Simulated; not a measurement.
# Y2CF2 (MXene monolayer): converging the G0W0 gap

How do accuracy and time trade against each other in G0W0 on Y2CF2 (MXene monolayer)?

Main program and level: unnamed code; G0W0 on PBE, plane waves, PAW.

### Step 1. The starting structure

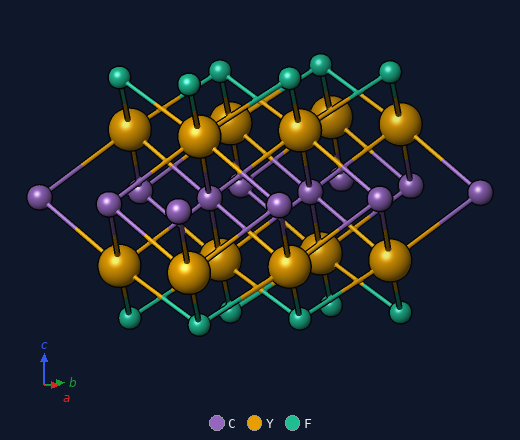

Start, viewed from the side, with the c axis up; carbon purple, yttrium orange, fluorine teal. 2×3×1 cells are drawn. Some periodic images of atoms are drawn too.

The cell holds 5 atoms: 1 C, 2 Y and 2 F. Cell: a = 3.555 Å, b = 3.555 Å, c = 33.400 Å, α = 90.0°, β = 90.0°, γ = 120.0°. Vacuum lies along c.

The structure was relaxed with PBE-D3(BJ). The runs that relaxed it are not among those shown. The default PAW set here is soft_2. Its files were made with PBE. The Coulomb interaction is cut off across the vacuum.

### Step 2. 136 empty bands, screening to 30 eV

Now the one-shot GW correction: screening in the RPA, then the self-energy of the levels asked for.

input.yaml reads:

```yaml
crystal:
  lattice:
    - [3.5545917742, 0.0, 0.0]
    - [-1.7772958871, 3.0783667766, 0.0]
    - [0.0, 0.0, 33.4]
  atoms:
    - { symbol: C, position: [0.0, 0.0, 0.5] }
    - { symbol: "Y", position: [0.3333333333, 0.6666666667, 0.5410538645] }
    - { symbol: "Y", position: [0.6666666667, 0.3333333333, 0.4589461355] }
    - { symbol: F, position: [0.6666666667, 0.3333333333, 0.5762566794] }
    - { symbol: F, position: [0.3333333333, 0.6666666667, 0.4237433206] }
  periodic: [true, true, false]
kpoints:
  mp_grid: { grid: [6, 6, 1] }
hamiltonian:
  xc: pbe
scf:
  occupations: { method: fixed }
gw:
  n_empty_bands: 136
  ecut_chi: 30
  qp_bands: [v2, c2]
  qp_kpoints: band_edges
  screening: { model: contour_deformation }
```

On the command line:

```bash
dft run input.yaml --threads 4 --pin off --max-ram 17510MiB --backend cpu --events-out ev --progress --plain --runs-dir out
```

Numbers of over 12 decimals in the logs are rounded to 6 here.

The log of the run:

```text
Engine: dft, aarch64-unknown-linux-gnu
Pseudopotentials: kind: paw
Pseudopotential: C, paw, valence charge 4, recommended cutoff 420 eV (normal), C.paw
Pseudopotential: Y, paw, valence charge 11, recommended cutoff 420 eV (normal), Y.paw
Pseudopotential: F, paw, valence charge 7, recommended cutoff 420 eV (normal), F.paw
Functional definition: PBE
  parameter kappa = 0.804
  parameter beta = 0.066725
  exchange = pbe_x(kappa = kappa, mu = beta*pi^2/3)
  correlation = pbe_c(beta = beta)
Crystal: 5 atoms, lattice volume = 365.474 Å³
Basis set: ecut = 420 eV, 7053 PW (Γ)
Bands: 25, of which v1, the nominal top of the filled ones, is band 20 counted from 1 (19 counted from 0)
Symmetry: 12 space group operations
Space group: P-3m1 (ITA 164), of the structure as read, at distance tolerance 7.1e-5 Å
k-points: 7 of 36
Non-local potential: C, projectors of the file, l = 0: 2, l = 1: 2, l = 2: 1
Non-local potential: Y, projectors of the file, l = 0: 3, l = 1: 2, l = 2: 2, l = 3: 1
Non-local potential: F, projectors of the file, l = 0: 2, l = 1: 2, l = 2: 1
PAW form: soft (Blöchl's): semilocal exchange-correlation on the pseudo side does not see the compensation charge
PAW one-centre angular grid: C, 110 points (default); XC on 64 Gauss nodes
PAW one-centre angular grid: Y, 590 points (default); XC on 64 Gauss nodes
PAW one-centre angular grid: F, 110 points (default); XC on 64 Gauss nodes
Initial density: superposition of atomic densities (neutral atoms: chi_scale 0, normalization atom), corrected by the library's trained network
Initial wavefunctions: pseudopotential atomic-orbital guess
Functional: x = pbe(κ = 0.804, μ = 0.219515), c = pbe(β = 0.066725)
SCF iter   1: F=—  HF=-9571.436690 eV  |F-HF|=—  |Δ(HF+E_count)|=         —  Δρ=2.21e-3  dr2=1.72e-2  ethr=1.77e-3  ⟨swp⟩=7.0  Hψ=919  notcnv=0  defer=20
preconditioner: auto → Resta (q_TF=auto, 1.887 Å⁻¹)  ε∞=1.6  [insulator: Δε(μ)=1.071 eV  Ē_g=14.671 eV  n_scr=20 (ndim 8)  ℏωp=11.0 eV  f_vac=0.768  ε∞_Penn≈1.6  vacuum switching on, ρ_ref=1.6e-2 e/Å³]
SCF iter   2: F=—  HF=-9571.434443 eV  |F-HF|=—  |Δ(HF+E_count)|=   2.25e-3  Δρ=1.12e-3  dr2=5.11e-3  ethr=4.31e-5  ⟨swp⟩=5.0  Hψ=476  notcnv=0  defer=20
SCF iter   3: F=—  HF=-9571.434059 eV  |F-HF|=—  |Δ(HF+E_count)|=   3.84e-4  Δρ=7.46e-4  dr2=2.41e-3  ethr=1.28e-5  ⟨swp⟩=3.3  Hψ=284  notcnv=0  defer=20
SCF iter   4: F=—  HF=-9571.433700 eV  |F-HF|=—  |Δ(HF+E_count)|=   3.59e-4  Δρ=1.07e-4  dr2=3.12e-5  ethr=6.02e-6  ⟨swp⟩=3.1  Hψ=320  notcnv=0  defer=20
SCF iter   5: F=—  HF=-9571.433755 eV  |F-HF|=—  |Δ(HF+E_count)|=   5.55e-5  Δρ=3.95e-5  dr2=4.27e-6  ethr=7.80e-8  ⟨swp⟩=3.0  Hψ=379  notcnv=0  defer=20
SCF iter   6: F=—  HF=-9571.433759 eV  |F-HF|=—  |Δ(HF+E_count)|=   3.41e-6  Δρ=1.67e-5  dr2=1.02e-6  ethr=1.07e-8  ⟨swp⟩=2.9  Hψ=359  notcnv=0  defer=20
SCF iter   7: F=—  HF=-9571.433759 eV  |F-HF|=—  |Δ(HF+E_count)|=   3.03e-7  Δρ=6.00e-6  dr2=1.36e-7  ethr=2.55e-9  ⟨swp⟩=3.3  Hψ=355  notcnv=0  defer=20
SCF iter   8: F=-9571.433759 eV  HF=-9571.433759 eV  |F-HF|=4.68e-9  |Δ(HF+E_count)|=   2.97e-8  Δρ=1.32e-6  dr2=6.78e-9  ethr=2.50e-10  ⟨swp⟩=15.1  Hψ=886  notcnv=0
SCF 1 converged in 8 iterations: F = -9571.433759 eV  dr2 = 6.78e-9
  greatest PAW one-centre occupation: 0.993 electrons in one spin orbital (limit 2), on the Y atom at site 2 (counted from 0), in its partial waves of l = 0
NSCF: frozen V_eff on 7 k-points
G₀W₀ screening: q 1/7
[... further progress lines ...]
SCF converged after 8 iterations
Free energy (F): -9571.433759 eV
Harris-Foulkes:  -9571.433759 eV  (|F-HF|=4.68e-9)
Internal energy: -9571.433759 eV  (E = F + TS)
E sigma→0 (E₀):  -9571.433759 eV
Fermi energy:    -4.278028 eV
--- Per-component energies (eV) ---
  E_band       = -781.453334
  E_kinetic    = 1114.410175
  E_local      = -84269.661767  (includes V_loc(G=0)·N_el)
  E_nonlocal   = 272.408035
  E_hartree    = 41506.157464
  E_xc         = -557.742277
  E_vxc        = -666.693617  (∫ρ·V_xc dr)
  E_paw        = -6150.192797  (= ΣΔE_a)
  E_vpaw       = -244.235274  (= ΣTr[D̂ρ^β])
  E_aug_tail   = 0.004140  (compensation charges beyond the density's cutoff)
  E_ewald      = 38513.183269
  E_smearing   = -0.000000  (= −TS)
  E_closure    = -0.000000  (closes the sum)
  Σ components = -9571.433759   (vs F -9571.433759, Δ=0.00e0)
--- Band table (eV; the first three rows and the last of 7) ---
  k-point 0: bands = [... 16 lower, -9.8752, -5.7817, -4.2780, -4.2780, -1.4474 (-1.4474°), -1.2810, -1.1059, -1.1059, ... 1 higher]
  k-point 1: bands = [... 16 lower, -9.7821, -5.4890, -4.9435, -4.3606, -1.8942, -1.1493 (-1.1492°), -0.8637, -0.6837, ... 1 higher]
  k-point 2: bands = [... 16 lower, -9.8802, -5.6835, -5.0485, -4.4365, -2.8111, -0.4433, 0.1360 (0.1360°), 0.2592, ... 1 higher]
  k-point 6: bands = [... 16 lower, -9.8061, -5.5144, -5.5144, -4.9004, -1.2726, -0.2886, -0.2886, 0.3845, ... 1 higher]
  ° read free of the cell's end (the report's vacuum.weakly_bound_levels)
--- G₀W₀: contour deformation, 6 samples at zero and on the imaginary axis and 2 off it, 36 q-points, 136 empty bands' worth ---
  eigenvalues of the whole cell's RPA ε∞ on this k-mesh (on a slab, of 1 + 4πα/V) = 1.1511, 2.9396, 2.9396; static W/v taken at q = 0 is 0.533435
  bands read: the sum over 156 bands ends inside a degenerate multiplet in 1 slot, whose members it reads at an even weight; the widest, k=0: bands 156 to 157 (counted from 1) at 1/2 each
  gw.qp_kpoints: band_edges: 7 of 7 stored k-points solved, in 1 pass; an edge of the gap read off the rows below is read off those points alone
  `?` marks the rows in doubt; gw_qp.tsv's column doubts and the gw_qp event give each row's grounds
    ik  band        ε_KS         Σx   Σc(E_QP)       V_xc       Z   E_QP_lin       E_QP  E_QP is
     0    19     -4.2780   -17.1634     2.1427   -15.1534  0.6994    -4.1463    -4.1453  root
     0    20     -4.2780   -17.1634     2.1427   -15.1534  0.6994    -4.1463    -4.1453  root
     0    21     -1.4474    -3.7705    -2.6906    -6.9888  0.7871    -0.8993    -0.9197  root
     0    22     -1.2810    -3.9760    -2.6651    -7.1972  0.7833    -0.7009    -0.7249  root
     1    19     -4.9435   -16.4867     2.2662   -14.2589  0.6857    -4.9052    -4.9050  root
     1    20     -4.3606   -16.9000     2.1405   -14.9028  0.6978    -4.2185    -4.2173  root
     1    21     -1.8942    -8.4489    -4.0940   -13.5194  0.7159    -0.7780    -0.9178  root ?
     1    22     -1.1493    -5.1759    -3.2308    -9.1053  0.7579    -0.4072    -0.4508  root
     2    19     -5.0485   -17.1599     2.5705   -14.5149  0.6894    -5.1233    -5.1229  root
     2    20     -4.4365   -16.9026     2.2003   -14.8455  0.6960    -4.2945    -4.2933  root
     2    21     -2.8111    -8.7204    -3.7030   -13.3437  0.7252    -1.7866    -1.8908  root ?
     2    22     -0.4433    -6.7677    -3.8777   -11.5044  0.7293     0.5043     0.4158  root
     3    19     -4.9059   -17.0783     2.5137   -14.5419  0.6916    -4.9286    -4.9286  root
     3    20     -4.4448   -17.0610     2.2378   -14.9591  0.6959    -4.3100    -4.3089  root
     3    21     -3.1674    -8.8427    -3.5379   -13.2645  0.7277    -2.1872    -2.2835  root
     3    22      0.0519    -7.7506    -4.5906   -13.3945  0.7090     1.2888     1.1051  root ?
     4    19     -5.1668   -17.1489     2.5397   -14.4902  0.6885    -5.2868    -5.2858  root
     4    20     -4.7318   -16.3410     2.1088   -14.3405  0.6908    -4.6242    -4.6234  root
     4    21     -1.6423    -8.3115    -4.1963   -13.4829  0.7118    -0.5171    -0.6673  root ?
     4    22     -1.6317    -9.5878    -3.9725   -14.5454  0.7072    -0.4879    -0.6465  root ?
     5    19     -4.9963   -16.3969     2.2540   -14.1804  0.6858    -4.9589    -4.9587  root
     5    20     -4.9156   -16.9256     2.4785   -14.4407  0.6902    -4.9219    -4.9219  root
     5    21     -2.2110    -9.2023    -3.7864   -13.9459  0.7135    -1.1251    -1.2538  root ?
     5    22     -0.4712    -8.7805    -4.4763   -14.2926  0.6670     0.6488     0.5644  root
     6    19     -5.5144   -16.9221     2.6830   -14.1913  0.6684    -5.5623    -5.5621  root
     6    20     -4.9004   -16.7489     2.4829   -14.2571  0.6916    -4.9092    -4.9092  root
     6    21     -1.2726    -8.5919    -4.3802   -13.9268  0.6963    -0.1861    -0.3180  root ?
     6    22     -0.2886    -8.7291    -4.5093   -14.4152  0.6653     0.9271     0.8882  root ?
```

Elapsed: 32 s, on 4 threads of Arm Neoverse V1, shared host; peak memory 0.98 GiB.

This step gave:

```yaml
bands_summed: 156
plane_waves_in_the_screening_matrix: 155
q_points_in_the_mesh: 36
g0w0_gap_on_the_mesh: 1.862 eV
k_of_the_valence_top: 0, 0, 0
k_of_the_conduction_bottom: 0, -0.5, 0
starting_gap_on_the_mesh: 1.111 eV
z_at_the_valence_top: 0.6994
z_at_the_conduction_bottom: 0.7277
least_direct_g0w0_gap_on_the_computed_points: 2.025 eV
```

The gap on the mesh goes from 1.11 eV to 1.86 eV, a correction of +0.75 eV. Between the two edge states, bare exchange in place of the xc potential would open the gap by 6.43 eV, and correlation takes back 5.68 eV.

### Step 3. 338 empty bands, screening to 55 eV

Another rung: the empty bands reach about as high as the screening cutoff, so the two stay in balance.

input.yaml, as its differences from that of step 2:

```diff
@@ -18,5 +18,6 @@
   occupations: { method: fixed }
+  convergence: { dr2_threshold: 1.0e-10 }
 gw:
-  n_empty_bands: 136
-  ecut_chi: 30
+  n_empty_bands: 338
+  ecut_chi: 55.0
   qp_bands: [v2, c2]
```

The log of the run:

```text
[...]
Crystal: 5 atoms, lattice volume = 365.474 Å³
Basis set: ecut = 420 eV, 7053 PW (Γ)
Bands: 25, of which v1, the nominal top of the filled ones, is band 20 counted from 1 (19 counted from 0)
[... 1 set-up line as in the run before ...]
[...]
k-points: 7 of 36
[...]
SCF iter   1: F=—  HF=-9571.436690 eV  |F-HF|=—  |Δ(HF+E_count)|=         —  Δρ=2.21e-3  dr2=1.72e-2  ethr=1.77e-3  ⟨swp⟩=7.0  Hψ=919  notcnv=0  defer=20
[...]
SCF iter  11: F=-9571.433759 eV  HF=-9571.433759 eV  |F-HF|=5.28e-11  |Δ(HF+E_count)|=  9.09e-12  Δρ=3.53e-8  dr2=3.99e-12  ethr=1.00e-12  ⟨swp⟩=3.0  Hψ=363  notcnv=0
SCF 1 converged in 11 iterations: F = -9571.433759 eV  dr2 = 3.99e-12
[...]
NSCF: frozen V_eff on 7 k-points
G₀W₀ screening: q 1/7
[... further progress lines ...]
SCF converged after 11 iterations
Free energy (F): -9571.433759 eV
[...]
Internal energy: -9571.433759 eV  (E = F + TS)
E sigma→0 (E₀):  -9571.433759 eV
Fermi energy:    -4.278027 eV
[...]
--- Band table (eV; the first three rows and the last of 7) ---
  k-point 0: bands = [... 16 lower, -9.8752, -5.7817, -4.2780, -4.2780, -1.4474 (-1.4474°), -1.2810, -1.1059, -1.1059, ... 1 higher]
  k-point 1: bands = [... 16 lower, -9.7821, -5.4890, -4.9435, -4.3606, -1.8942, -1.1492 (-1.1492°), -0.8637, -0.6837, ... 1 higher]
  k-point 2: bands = [... 16 lower, -9.8802, -5.6836, -5.0485, -4.4365, -2.8111, -0.4433, 0.1360 (0.1360°), 0.2593, ... 1 higher]
  k-point 6: bands = [... 16 lower, -9.8061, -5.5144, -5.5144, -4.9003, -1.2726, -0.2886, -0.2886, 0.3845, ... 1 higher]
  ° read free of the cell's end (the report's vacuum.weakly_bound_levels)
[...]
0    19     -4.2780   -17.1634     1.8605   -15.1534  0.6910    -4.4289    -4.4275  root
     0    20     -4.2780   -17.1634     1.8605   -15.1534  0.6910    -4.4289    -4.4275  root
     0    21     -1.4474    -3.7707    -2.7427    -6.9892  0.7858    -0.9559    -0.9716  root
     0    22     -1.2810    -3.9762    -2.7091    -7.1976  0.7818    -0.7493    -0.7687  root
     1    19     -4.9435   -16.4867     1.9960   -14.2589  0.6784    -5.1793    -5.1753  root
     1    20     -4.3606   -16.9000     1.8430   -14.9028  0.6896    -4.5163    -4.5148  root
     1    21     -1.8942    -8.4489    -4.2682   -13.5194  0.7108    -1.0215    -1.0920  root
     1    22     -1.1492    -5.1762    -3.3397    -9.1057  0.7553    -0.5327    -0.5594  root
[...]
6    19     -5.5144   -16.9221     2.4311   -14.1913  0.6583    -5.8220    -5.8141  root
     6    20     -4.9003   -16.7489     2.1974   -14.2571  0.6834    -5.2010    -5.1946  root
     6    21     -1.2726    -8.5919    -4.5329   -13.9268  0.6924    -0.3938    -0.4707  root
     6    22     -0.2886    -8.7291    -4.7634   -14.4152  0.6597     0.6355     0.6340  root
```

The job ended after 1.9 min (4 threads; peak memory 2.3 GiB).

Numbers from this step:

- bands summed: 358
- plane waves in the screening matrix: 341
- q-points in the mesh: 36
- G0W0 gap on the mesh: 1.987 eV
- k of the valence top: 0, 0, 0
- k of the conduction bottom: 0, -0.5, 0
- starting gap on the mesh: 1.111 eV
- Z at the valence top: 0.6910
- Z at the conduction bottom: 0.7218
- least direct G0W0 gap on the computed points: 2.171 eV

Against the run with 6×6×1 mesh, 136 empty bands, screening to 30 eV, the gap moves by +0.12 eV.

### Step 4. Convergence and cost

Times are wall times on 4 threads of Arm Neoverse V1, shared host, good to a factor of about two.

| mesh | files | frequency | bands summed | cutoff (eV) | start (eV) | G0W0 (eV) | time | host memory (GiB) |
| --- | --- | --- | --- | --- | --- | --- | --- | --- |
| 6×6×1 | default PAW | contour deformation | 156 | 30 | 1.111 | 1.862 | 32 s | 0.98 |
| 6×6×1 | default PAW | contour deformation | 358 | 55 | 1.111 | 1.987 | 1.9 min | 2.3 |

How the two edges are built up, in eV (the quasiparticle level is the starting level plus Σx plus Σc less Vxc):

```csv
run,edge,start,Σx,Σc,Vxc,Z,QP
156 bands,valence top,-4.28,-17.16,2.14,-15.15,0.70,-4.15
156 bands,conduction bottom,-3.17,-8.84,-3.54,-13.26,0.73,-2.28
358 bands,valence top,-4.28,-17.16,1.86,-15.15,0.69,-4.43
358 bands,conduction bottom,-3.17,-8.84,-3.70,-13.26,0.72,-2.44
```

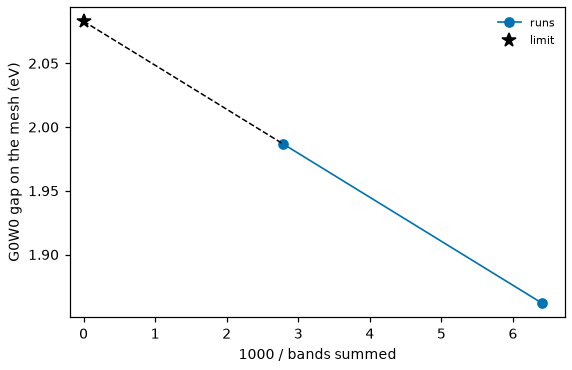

The gap against one over the number of bands; the dashed line carries the two highest rungs to the limit.

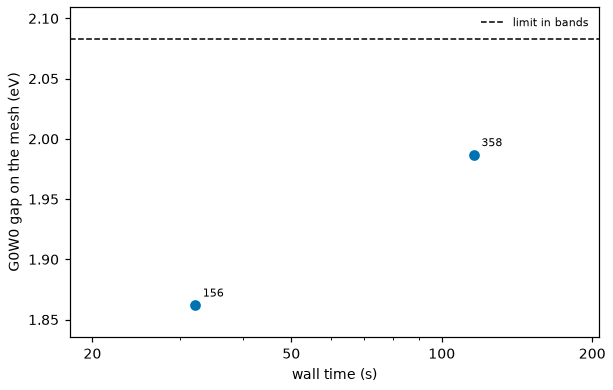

Result against wall time.

### Step 5. Outcome

- 156 bands, 30 eV: 1.862 eV
- 358 bands, 55 eV: 1.987 eV
- estimated limit in bands and cutoff: 2.08 eV
- mesh and start: 6×6×1, PBE

**Reading.** A line in one over the bands through the two rungs gives 2.08 eV, +0.10 eV from the top rung; with two points alone it is an unchecked estimate. The rungs stand 0.22 eV (156 bands) and 0.10 eV (358 bands) from it. From 156 to 358 bands the gap moves by +0.12 eV while the time grows 3.6-fold. Σc changes by −0.28 eV at the valence top and −0.16 eV at the conduction bottom, so both edges matter. The mesh in the plane is coarse for a sheet; gap and any exciton binding can still move on denser ones. The many-body steps are scalar-relativistic: spin-orbit coupling is not in them.

[Paths, hosts, dates, memory and timing lines, banners, echoed tables and standing remarks are left out of the program output.]

[Logs are printed without paths, hosts, clocks, repeated set-up lines and the standing remarks that a program may print on its own settings, such as how far it seeks lower states.]

[Runs of the session that timed out or met a known fault of the program may be left out.]

[Cells called generated may have been cut or substituted from an entry of the Crystallography Open Database or the Materials Project.]

[Hosts, paths, dates, database ids (printed as entryN), source tags and the programs' standing remarks are cut or masked in the printed files.]
